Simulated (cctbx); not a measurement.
# Bonding in the diffraction of TiAu

TiAu (space group Pm3̄m, No. 221), a = 3.269 Å. Static structure factors of the conventional cell, from a density by PBE in GPAW (a 450 eV cutoff and 7 × 7 × 7 k-points), are set against those of free spherical atoms at the same places. The cell and the atoms were relaxed with PBE first. The right panel gives the relative changes of the structure factors for X-rays and for electrons, without the weakest reflections.

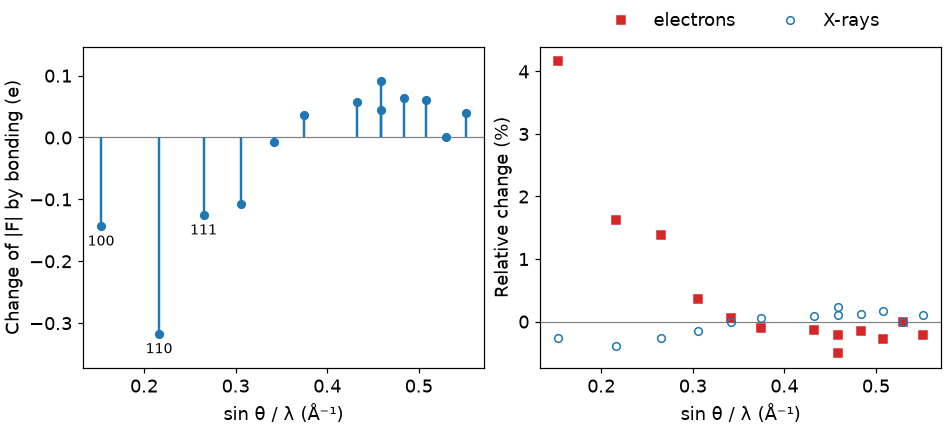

Among the reflections shown the largest change is on 110: |F| goes from 81.38 to 81.06 e, a change of −0.4 %. Past 0.34 Å⁻¹ no reflection shown changes by more than 0.10 e. The outer electrons, which bonding moves, are spread out in space, so they scatter to low angles; the compact cores rule the rest. Electrons feel the nuclei and the electrons together, and at low angles the two nearly cancel, so the same change of density weighs more: for electrons the structure factor of 100 changes by 4.2 %, for X-rays by −0.3 %.

The run says nothing on whether this crystal structure is the stable one.

Values given without a source come from calculations.

Wall times in the study that this comes from, which may hold more runs than are used here (TiAu), on shared hosts:

| program | run | level | atoms | k-mesh | cutoff | hardware | wall time |
| --- | --- | --- | --- | --- | --- | --- | --- |
| GPAW | SCF and density | PBE | 2 | 7×7×7 | 450 eV | 4 MPI ranks of Arm Neoverse V1 | 5.5 s |
| cctbx | structure factors | – | – | – | – | 1 thread of Arm Neoverse V1 | 0.28 s |

Each time is that of one step. Some steps read the files of earlier runs, which need not all be listed here.
